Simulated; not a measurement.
## Geometry relaxation of Ag₃Pd₁₃ (part 1 of 3)

- system: Ag₃Pd₁₃ (Fmmm, 16 atoms in the cell)
- method: DFT PBEsol, scalar-relativistic, plane waves, PAW, no spin polarisation

The structure was built on a prototype by a generator; it need not be a known phase. Figures and captions count atoms from 1; the log counts them from 0 in places.

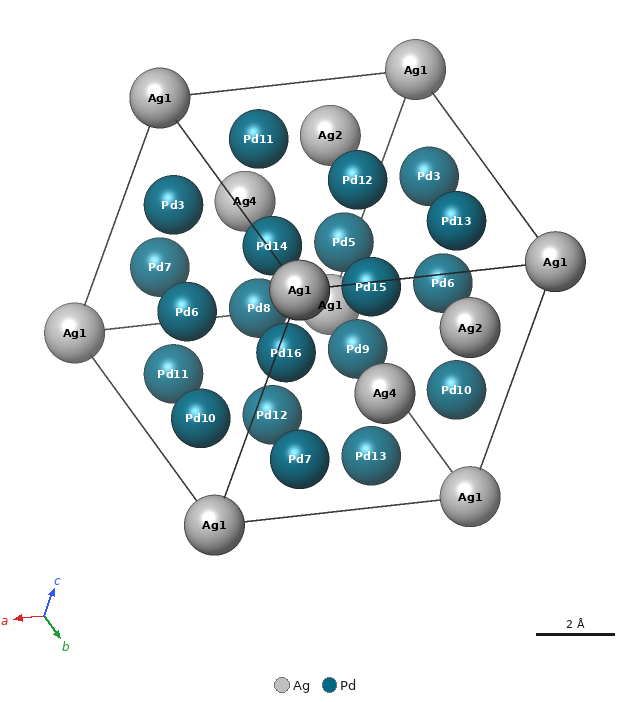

**Figure 1.** The structure as given in the input (spheres-only view of the cell of the calculation, seen at an oblique angle; atoms are numbered from 1 in the order of the input).

**Input file**
```yaml
crystal:
  lattice:
    - [-3.92909375, -3.92909375, 3.92909375]
    - [3.92909375, 3.92909375, 3.92909375]
    - [-3.92909375, 3.92909375, -3.92909375]
  atoms:
    - { symbol: Ag, position: [0.0, 0.0, 0.0] }
    - { symbol: Ag, position: [0.25, 0.0, 0.75] }
    - { symbol: Pd, position: [0.0, 0.25, 0.75] }
    - { symbol: Ag, position: [0.5, 0.0, 0.5] }
    - { symbol: Pd, position: [0.25, 0.25, 0.5] }
    - { symbol: Pd, position: [0.0, 0.5, 0.5] }
    - { symbol: Pd, position: [0.75, 0.0, 0.25] }
    - { symbol: Pd, position: [0.5, 0.25, 0.25] }
    - { symbol: Pd, position: [0.25, 0.5, 0.25] }
    - { symbol: Pd, position: [0.0, 0.75, 0.25] }
    - { symbol: Pd, position: [0.75, 0.25, 0.0] }
    - { symbol: Pd, position: [0.5, 0.5, 0.0] }
    - { symbol: Pd, position: [0.25, 0.75, 0.0] }
    - { symbol: Pd, position: [0.75, 0.5, 0.75] }
    - { symbol: Pd, position: [0.5, 0.75, 0.75] }
    - { symbol: Pd, position: [0.75, 0.75, 0.5] }
basis:
  ecutwfc: 420
kpoints:
  mp_grid: { grid: [6, 6, 6] }
hamiltonian:
  xc: pbesol
scf:
  occupations: { method: gaussian, width: 0.1 }
output:
  forces: true
  stress: true
  eigenvalues: true
  write_density: true
  write_potential: true
  elf: true
  volumetric_format: npy
relax:
  adjacent_minimum: "off"
  f_tol: 0.005
  max_steps: 80
  cell: { stress_tol: 0.05 }
```

Launched with:
```bash
dft run input.yaml --threads 4 --pin off --max-ram 10240MiB --backend cpu --events-out ev --progress --plain --runs-dir out
```

**What the program printed**
```
Engine: dft, x86_64-unknown-linux-gnu
Pseudopotentials: kind: paw
Pseudopotential: Ag, paw, valence charge 19, recommended cutoff 420 eV (normal), Ag.paw
Pseudopotential: Pd, paw, valence charge 18, recommended cutoff 420 eV (normal), Pd.paw
Functional definition: PBEsol
  exchange = pbesol_x
  correlation = pbesol_c
Crystal: 16 atoms, lattice volume = 242.626 Å³
Basis set: ecut = 420 eV, 4753 PW (Γ), exchange–correlation on 96×96×96 points (8 copies of the dense FFT grid, shifted against one another)
Bands: 175, of which v1, the nominal top of the filled ones, is band 146 counted from 1 (145 counted from 0)
Symmetry: 8 space group operations
Space group: Fmmm (ITA 69), of the structure as read, at distance tolerance 6.2e-5 Å
k-points: 46 of 216
Non-local potential: Ag, projectors of the file, l = 0: 3, l = 1: 2, l = 2: 2, l = 3: 1
Non-local potential: Pd, projectors of the file, l = 0: 2, l = 1: 2, l = 2: 2, l = 3: 1
PAW form: soft (Blöchl's): semilocal exchange-correlation on the pseudo side does not see the compensation charge
PAW frozen core: Ag, regenerated for the run's functional, and the local potential with it (the file was generated under x = pbe(κ = 0.804, μ = 0.2195149727645171), c = pbe(β = 0.06672455060314922))
PAW frozen core: Pd, regenerated for the run's functional, and the local potential with it (the file was generated under x = pbe(κ = 0.804, μ = 0.2195149727645171), c = pbe(β = 0.06672455060314922))
PAW one-centre angular grid: Ag, 590 points (default); XC on 64 Gauss nodes
PAW one-centre angular grid: Pd, 590 points (default); XC on 64 Gauss nodes
Initial density: superposition of atomic densities (neutral atoms: chi_scale 0, normalization atom), corrected by the library's trained network
Initial wavefunctions: pseudopotential atomic-orbital guess
Functional: x = pbesol(κ = 0.804, μ = 0.12345679012345678), c = pbesol(β = 0.046)
SCF iter   1: F=—  HF=-112353.263917 eV  |F-HF|=—  |Δ(HF+E_count)|=         —  Δρ=1.15e-2  dr2=2.84e-1  ethr=1.77e-3  ⟨swp⟩=5.0  Hψ=27806  notcnv=0  defer=532
preconditioner: auto → Kerker (q_TF=auto, 2.812 Å⁻¹)  [metal: Δε(μ)=0.003 eV  Ē_g=9.022 eV  σ=0.100 eV  W_gap=0.01  n_scr=86 (ndim 8)  ℏωp=30.4 eV  f_vac=0.000  D(μ)=28.81/eV (n_scr^D=380)]
SCF iter   2: F=—  HF=-112353.210902 eV  |F-HF|=—  |Δ(HF+E_count)|=   5.30e-2  Δρ=4.35e-3  dr2=4.71e-2  ethr=9.74e-5  ⟨swp⟩=1.0  Hψ=9292  notcnv=0  defer=604
SCF iter   3: F=—  HF=-112353.200218 eV  |F-HF|=—  |Δ(HF+E_count)|=   1.07e-2  Δρ=8.18e-4  dr2=2.58e-3  ethr=1.62e-5  ⟨swp⟩=2.0  Hψ=10150  notcnv=0  defer=604
SCF iter   4: F=—  HF=-112353.199695 eV  |F-HF|=—  |Δ(HF+E_count)|=   5.23e-4  Δρ=2.41e-4  dr2=3.07e-4  ethr=8.88e-7  ⟨swp⟩=2.0  Hψ=10095  notcnv=0  defer=604
SCF iter   5: F=—  HF=-112353.199626 eV  |F-HF|=—  |Δ(HF+E_count)|=   6.85e-5  Δρ=8.32e-5  dr2=2.39e-5  ethr=1.05e-7  ⟨swp⟩=2.0  Hψ=10578  notcnv=0  defer=604
SCF iter   6: F=—  HF=-112353.199263 eV  |F-HF|=—  |Δ(HF+E_count)|=   3.63e-4  Δρ=2.80e-5  dr2=2.76e-6  ethr=8.22e-9  ⟨swp⟩=2.0  Hψ=13303  notcnv=0  defer=604
SCF iter   7: F=—  HF=-112353.199263 eV  |F-HF|=—  |Δ(HF+E_count)|=   4.94e-7  Δρ=7.78e-6  dr2=2.37e-7  ethr=9.48e-10  ⟨swp⟩=2.0  Hψ=10787  notcnv=0  defer=604
SCF iter   8: F=-112353.199263 eV  HF=-112353.199263 eV  |F-HF|=7.65e-9  |Δ(HF+E_count)|=   2.23e-8  Δρ=2.29e-6  dr2=1.08e-8  ethr=3.44e-11  ⟨swp⟩=11.7  Hψ=48656  notcnv=0
SCF 1 converged in 8 iterations: F = -112353.199263 eV  dr2 = 1.08e-8
  greatest PAW one-centre occupation: 1.001 electrons in one spin orbital (limit 2), on the Ag atom at site 1 (counted from 0), in its partial waves of l = 0
relax step   1: F+E_penalty+E_count = -112353.19926296 eV  Δ(F+E_penalty+E_count) = +0.000e0 eV  max|allowed force component| = 2.680e-1 eV/Å  Δτ_max = 0.0000 Å  P = -3.012 GPa  Ω = 242.626 Å³  (8 SCF iters, dr2 threshold 1.00e-7 eV, accepted)
Crystal: 16 atoms, lattice volume = 234.261 Å³
Basis set: ecut = 420 eV, 4569 PW (Γ), exchange–correlation on 96×96×96 points (8 copies of the dense FFT grid, shifted against one another)
Initial density: handed on by an earlier stage of this run
Initial wavefunctions: those handed on with the density
iter 1 solved again at ethr=6.98e-5 eV; its pass at ethr=3.10e-3 eV (dr2=2.03e-1 eV) is discarded
SCF iter   1: F=—  HF=-112353.264601 eV  |F-HF|=—  |Δ(HF+E_count)|=         —  Δρ=7.74e-3  dr2=2.03e-1  ethr=6.98e-5  ⟨swp⟩=1.5  Hψ=37083  notcnv=0
preconditioner: auto → Kerker (q_TF=auto, 2.829 Å⁻¹)  [metal: Δε(μ)=0.000 eV  Ē_g=9.343 eV  σ=0.100 eV  W_gap=0.00  n_scr=86 (ndim 8)  ℏωp=31.0 eV  f_vac=0.000  D(μ)=28.41/eV (n_scr^D=380)]
SCF iter   2: F=—  HF=-112353.238747 eV  |F-HF|=—  |Δ(HF+E_count)|=   2.59e-2  Δρ=4.27e-3  dr2=7.34e-2  ethr=6.98e-5  ⟨swp⟩=1.0  Hψ=8050  notcnv=0
SCF iter   3: F=—  HF=-112353.224987 eV  |F-HF|=—  |Δ(HF+E_count)|=   1.38e-2  Δρ=6.29e-4  dr2=2.90e-3  ethr=2.52e-5  ⟨swp⟩=2.0  Hψ=10343  notcnv=0
SCF iter   4: F=—  HF=-112353.224598 eV  |F-HF|=—  |Δ(HF+E_count)|=   3.89e-4  Δρ=2.67e-4  dr2=3.15e-4  ethr=9.97e-7  ⟨swp⟩=1.3  Hψ=8372  notcnv=0
SCF iter   5: F=—  HF=-112353.224208 eV  |F-HF|=—  |Δ(HF+E_count)|=   3.90e-4  Δρ=9.75e-5  dr2=4.84e-5  ethr=1.08e-7  ⟨swp⟩=2.2  Hψ=14050  notcnv=0
SCF iter   6: F=-112353.224199 eV  HF=-112353.224200 eV  |F-HF|=7.07e-7  |Δ(HF+E_count)|=   8.59e-6  Δρ=3.13e-5  dr2=1.44e-6  ethr=5.50e-10  ⟨swp⟩=8.9  Hψ=56079  notcnv=0
SCF 2 converged in 6 iterations: F = -112353.224199 eV  dr2 = 1.44e-6
relax step   2: F+E_penalty+E_count = -112353.22419892 eV  Δ(F+E_penalty+E_count) = -2.494e-2 eV  max|allowed force component| = 1.432e-1 eV/Å  Δτ_max = 0.0371 Å  P = +3.681 GPa  Ω = 234.261 Å³  energy of the carried Pulay correction = +2.342e-3 eV  (6 SCF iters, dr2 threshold 1.60e-6 eV, accepted)
Crystal: 16 atoms, lattice volume = 238.784 Å³
Basis set: ecut = 420 eV, 4717 PW (Γ), exchange–correlation on 96×96×96 points (8 copies of the dense FFT grid, shifted against one another)
iter 1 solved again at ethr=1.34e-5 eV; its pass at ethr=3.10e-3 eV (dr2=3.91e-2 eV) is discarded
SCF iter   1: F=—  HF=-112353.286871 eV  |F-HF|=—  |Δ(HF+E_count)|=         —  Δρ=3.23e-3  dr2=4.10e-2  ethr=1.34e-5  ⟨swp⟩=2.0  Hψ=32180  notcnv=0
preconditioner: auto → Kerker (q_TF=auto, 2.820 Å⁻¹)  [metal: Δε(μ)=0.001 eV  Ē_g=9.196 eV  σ=0.100 eV  W_gap=0.01  n_scr=86 (ndim 8)  ℏωp=30.7 eV  f_vac=0.000  D(μ)=28.42/eV (n_scr^D=380)]
SCF iter   2: F=—  HF=-112353.282132 eV  |F-HF|=—  |Δ(HF+E_count)|=   4.74e-3  Δρ=1.79e-3  dr2=1.50e-2  ethr=1.34e-5  ⟨swp⟩=1.0  Hψ=8050  notcnv=0
SCF iter   3: F=—  HF=-112353.279569 eV  |F-HF|=—  |Δ(HF+E_count)|=   2.56e-3  Δρ=2.91e-4  dr2=6.98e-4  ethr=5.16e-6  ⟨swp⟩=2.1  Hψ=10317  notcnv=0
SCF iter   4: F=—  HF=-112353.279134 eV  |F-HF|=—  |Δ(HF+E_count)|=   4.35e-4  Δρ=1.21e-4  dr2=6.43e-5  ethr=2.40e-7  ⟨swp⟩=1.5  Hψ=8428  notcnv=0
SCF iter   5: F=—  HF=-112353.279118 eV  |F-HF|=—  |Δ(HF+E_count)|=   1.57e-5  Δρ=4.12e-5  dr2=7.83e-6  ethr=2.21e-8  ⟨swp⟩=2.3  Hψ=13912  notcnv=0
SCF iter   6: F=-112353.279117 eV  HF=-112353.279117 eV  |F-HF|=1.48e-7  |Δ(HF+E_count)|=   1.32e-6  Δρ=1.39e-5  dr2=2.96e-7  ethr=5.50e-10  ⟨swp⟩=9.9  Hψ=51322  notcnv=0
SCF 3 converged in 6 iterations: F = -112353.279117 eV  dr2 = 2.96e-7
relax step   3: F+E_penalty+E_count = -112353.27911680 eV  Δ(F+E_penalty+E_count) = -5.492e-2 eV  max|allowed force component| = 1.827e-2 eV/Å  Δτ_max = 0.0114 Å  P = -0.139 GPa  Ω = 238.784 Å³  energy of the carried Pulay correction = +1.066e-3 eV  (6 SCF iters, dr2 threshold 1.60e-6 eV, accepted)
Crystal: 16 atoms, lattice volume = 238.645 Å³
Basis set: ecut = 420 eV, 4681 PW (Γ), exchange–correlation on 96×96×96 points (8 copies of the dense FFT grid, shifted against one another)
iter 1 solved again at ethr=3.90e-7 eV; its pass at ethr=3.10e-3 eV (dr2=1.13e-3 eV) is discarded
SCF iter   1: F=—  HF=-112353.280274 eV  |F-HF|=—  |Δ(HF+E_count)|=         —  Δρ=6.43e-4  dr2=1.07e-3  ethr=3.90e-7  ⟨swp⟩=2.0  Hψ=30035  notcnv=0
preconditioner: auto → Kerker (q_TF=auto, 2.820 Å⁻¹)  [metal: Δε(μ)=0.001 eV  Ē_g=9.194 eV  σ=0.100 eV  W_gap=0.01  n_scr=86 (ndim 8)  ℏωp=30.7 eV  f_vac=0.000  D(μ)=28.62/eV (n_scr^D=380)]
SCF iter   2: F=—  HF=-112353.280084 eV  |F-HF|=—  |Δ(HF+E_count)|=   1.90e-4  Δρ=3.50e-4  dr2=3.87e-4  ethr=3.68e-7  ⟨swp⟩=1.0  Hψ=8050  notcnv=0
SCF iter   3: F=—  HF=-112353.279985 eV  |F-HF|=—  |Δ(HF+E_count)|=   9.90e-5  Δρ=5.50e-5  dr2=1.87e-5  ethr=1.33e-7  ⟨swp⟩=2.0  Hψ=10842  notcnv=0
SCF iter   4: F=—  HF=-112353.279651 eV  |F-HF|=—  |Δ(HF+E_count)|=   3.34e-4  Δρ=2.17e-5  dr2=1.80e-6  ethr=6.43e-9  ⟨swp⟩=2.4  Hψ=10847  notcnv=0
SCF iter   5: F=—  HF=-112353.279650 eV  |F-HF|=—  |Δ(HF+E_count)|=   3.92e-7  Δρ=8.38e-6  dr2=4.28e-7  ethr=6.18e-10  ⟨swp⟩=2.2  Hψ=13297  notcnv=0
SCF iter   6: F=-112353.279650 eV  HF=-112353.279650 eV  |F-HF|=1.24e-8  |Δ(HF+E_count)|=   7.26e-8  Δρ=2.17e-6  dr2=1.74e-8  ethr=4.15e-11  ⟨swp⟩=7.9  Hψ=43726  notcnv=0
SCF 4 converged in 6 iterations: F = -112353.279650 eV  dr2 = 1.74e-8
relax step   4: F+E_penalty+E_count = -112353.27965014 eV  Δ(F+E_penalty+E_count) = -5.333e-4 eV  max|allowed force component| = 2.767e-2 eV/Å  Δτ_max = 0.0078 Å  P = -0.022 GPa  Ω = 238.645 Å³  energy of the carried Pulay correction = +1.105e-3 eV  (6 SCF iters, dr2 threshold 1.21e-7 eV, accepted)
Crystal: 16 atoms, lattice volume = 238.625 Å³
iter 1 solved again at ethr=4.31e-8 eV; its pass at ethr=3.10e-3 eV (dr2=1.25e-4 eV) is discarded
SCF iter   1: F=—  HF=-112353.280266 eV  |F-HF|=—  |Δ(HF+E_count)|=         —  Δρ=2.46e-4  dr2=7.88e-5  ethr=4.31e-8  ⟨swp⟩=2.0  Hψ=29264  notcnv=0
preconditioner: auto → Kerker (q_TF=auto, 2.820 Å⁻¹)  [metal: Δε(μ)=0.004 eV  Ē_g=9.202 eV  σ=0.100 eV  W_gap=0.02  n_scr=86 (ndim 8)  ℏωp=30.7 eV  f_vac=0.000  D(μ)=28.58/eV (n_scr^D=380)]
SCF iter   2: F=—  HF=-112353.280270 eV  |F-HF|=—  |Δ(HF+E_count)|=   4.24e-6  Δρ=1.15e-4  dr2=2.07e-5  ethr=2.71e-8  ⟨swp⟩=1.0  Hψ=8050  notcnv=0
SCF iter   3: F=—  HF=-112353.279902 eV  |F-HF|=—  |Δ(HF+E_count)|=   3.68e-4  Δρ=2.23e-5  dr2=1.75e-6  ethr=7.12e-9  ⟨swp⟩=2.2  Hψ=10993  notcnv=0
SCF iter   4: F=—  HF=-112353.279902 eV  |F-HF|=—  |Δ(HF+E_count)|=   2.68e-7  Δρ=6.05e-6  dr2=1.90e-7  ethr=6.00e-10  ⟨swp⟩=2.2  Hψ=10793  notcnv=0
iter 5 did not close the SCF: its close was put off for the readings that it lacked (scf_convergence_deferred on its scf_iter line)
SCF iter   5: F=-112353.279902 eV  HF=-112353.279902 eV  |F-HF|=2.64e-8  |Δ(HF+E_count)|=   3.32e-8  Δρ=2.25e-6  dr2=3.04e-8  ethr=6.54e-11  ⟨swp⟩=2.3  Hψ=12177  notcnv=0
SCF iter   6: F=-112353.279902 eV  HF=-112353.279902 eV  |F-HF|=1.37e-9  |Δ(HF+E_count)|=   5.06e-9  Δρ=6.05e-7  dr2=1.62e-9  ethr=1.04e-11  ⟨swp⟩=4.5  Hψ=40558  notcnv=0
SCF 5 converged in 6 iterations: F = -112353.279902 eV  dr2 = 1.62e-9
relax step   5: F+E_penalty+E_count = -112353.27990201 eV  Δ(F+E_penalty+E_count) = -2.519e-4 eV  max|allowed force component| = 1.587e-3 eV/Å  Δτ_max = 0.0032 Å  P = -0.003 GPa  Ω = 238.625 Å³  energy of the carried Pulay correction = +1.110e-3 eV  (6 SCF iters, dr2 threshold 4.79e-8 eV, accepted)
Initial wavefunctions: pseudopotential atomic-orbital guess (no wavefunctions were taken with the density)
iter 1 solved again at ethr=6.84e-9 eV; its pass at ethr=3.10e-3 eV (dr2=1.99e-5 eV) is discarded
SCF iter   1: F=—  HF=-112353.278649 eV  |F-HF|=—  |Δ(HF+E_count)|=         —  Δρ=3.53e-5  dr2=5.36e-7  ethr=6.84e-9  ⟨swp⟩=3.8  Hψ=48739  notcnv=0
preconditioner: auto → Kerker (q_TF=auto, 2.820 Å⁻¹)  [metal: Δε(μ)=0.003 eV  Ē_g=9.202 eV  σ=0.100 eV  W_gap=0.02  n_scr=86 (ndim 8)  ℏωp=30.7 eV  f_vac=0.000  D(μ)=28.60/eV (n_scr^D=380)]
SCF iter   2: F=—  HF=-112353.278660 eV  |F-HF|=—  |Δ(HF+E_count)|=   1.12e-5  Δρ=1.77e-5  dr2=1.23e-7  ethr=1.84e-10  ⟨swp⟩=2.0  Hψ=14514  notcnv=0
SCF iter   3: F=—  HF=-112353.278660 eV  |F-HF|=—  |Δ(HF+E_count)|=   3.78e-8  Δρ=3.32e-6  dr2=6.90e-9  ethr=4.22e-11  ⟨swp⟩=2.8  Hψ=14138  notcnv=0
SCF iter   4: F=—  HF=-112353.278660 eV  |F-HF|=—  |Δ(HF+E_count)|=   1.85e-9  Δρ=2.92e-7  dr2=2.52e-10  ethr=2.37e-12  ⟨swp⟩=2.0  Hψ=9686  notcnv=0
iter 5 did not close the SCF: its close was put off for the readings that it lacked (scf_convergence_deferred on its scf_iter line)
SCF iter   5: F=-112353.278660 eV  HF=-112353.278660 eV  |F-HF|=7.28e-11  |Δ(HF+E_count)|=  1.46e-11  Δρ=9.02e-8  dr2=6.76e-11  ethr=1.00e-12  ⟨swp⟩=1.0  Hψ=8050  notcnv=0
iter 6 did not close the SCF: its close was put off for the readings that it lacked (scf_convergence_deferred on its scf_iter line)
SCF iter   6: F=-112353.278660 eV  HF=-112353.278660 eV  |F-HF|=1.46e-11  |Δ(HF+E_count)|=  1.46e-11  Δρ=3.30e-8  dr2=7.34e-12  ethr=1.00e-12  ⟨swp⟩=1.0  Hψ=8050  notcnv=0
iter 7 did not close the SCF: its close was put off for the readings that it lacked (scf_convergence_deferred on its scf_iter line)
SCF iter   7: F=-112353.278660 eV  HF=-112353.278660 eV  |F-HF|=1.46e-11  |Δ(HF+E_count)|=  1.46e-11  Δρ=1.03e-8  dr2=4.74e-13  ethr=1.00e-12  ⟨swp⟩=1.0  Hψ=8050  notcnv=0
iter 8 did not close the SCF: its close was put off for the readings that it lacked (scf_convergence_deferred on its scf_iter line)
SCF iter   8: F=-112353.278660 eV  HF=-112353.278660 eV  |F-HF|=1.46e-11  |Δ(HF+E_count)|=    0.00e0  Δρ=2.07e-9  dr2=1.13e-14  ethr=1.00e-12  ⟨swp⟩=1.0  Hψ=8050  notcnv=0
SCF iter   9: F=-112353.278660 eV  HF=-112353.278660 eV  |F-HF|=0.00e0  |Δ(HF+E_count)|=    0.00e0  Δρ=5.75e-10  dr2=7.65e-16  ethr=1.00e-12  ⟨swp⟩=2.0  Hψ=19910  notcnv=0
SCF 6 converged in 9 iterations: F = -112353.278660 eV  dr2 = 7.65e-16
relax step   6: F+E_penalty+E_count = -112353.27866039 eV  Δ(F+E_penalty+E_count) = +1.242e-3 eV  max|allowed force component| = 1.589e-3 eV/Å  Δτ_max = 0.0000 Å  P = +0.005 GPa  Ω = 238.625 Å³  stress off target by 2.71e-2 GPa  SCF on the basis re-selected at this cell (its energy is not comparable with the rows above)  (9 SCF iters)
```

Cost: the PBEsol cell relaxation behind this (16 atoms in its input) took 4.6 min (wall time) on 4 threads of Intel Xeon at 2.7 GHz, with a peak memory of 2 GiB. The host was shared, so the time is rough. The program was a development build.
